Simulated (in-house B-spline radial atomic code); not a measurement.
Atomic radon (Rn); electrons: [Xe] 4f14 5d10 6s2 6p6. All numbers are computed, not measured: scalar-relativistic (spin-free one-electron X2C) r2SCAN, spin-polarised, spherical fractional occupations, Fermi nucleus, basis-set limit (an in-house B-spline radial code). Radial functions and radii carry no picture-change correction.

```
Z = 86
electrons = 86.0
configuration = [Xe] 4f14 5d10 6s2 6p6
hamiltonian = x2c
method = r2scan
spin_polarised = True
nucleus = fermi
rms_radius = 5.6915
mass_number = 222
atomic_mass = 222.017576017
speed_of_light = 137.035999084
```

Wanted: the radial probability densities P² of 6s and 6p.

6s: outer maximum at 1.66 bohr, ⟨r⟩ = 1.88 bohr, 5 nodes, eigenvalue −22.3 eV; 6p: outer maximum at 2.06 bohr, ⟨r⟩ = 2.46 bohr, 4 nodes, eigenvalue −8.07 eV.

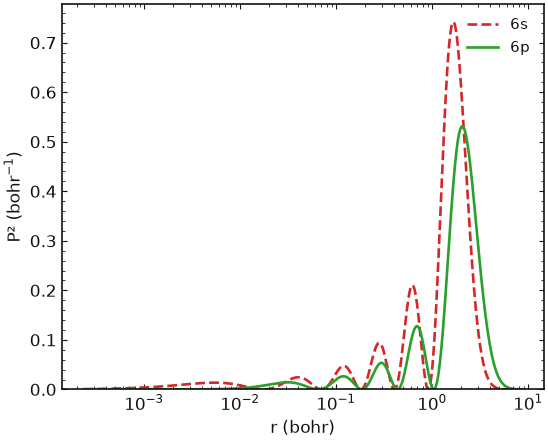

Time and hardware: the calculation behind this took 0.3 s of wall time on one thread (processor not recorded).
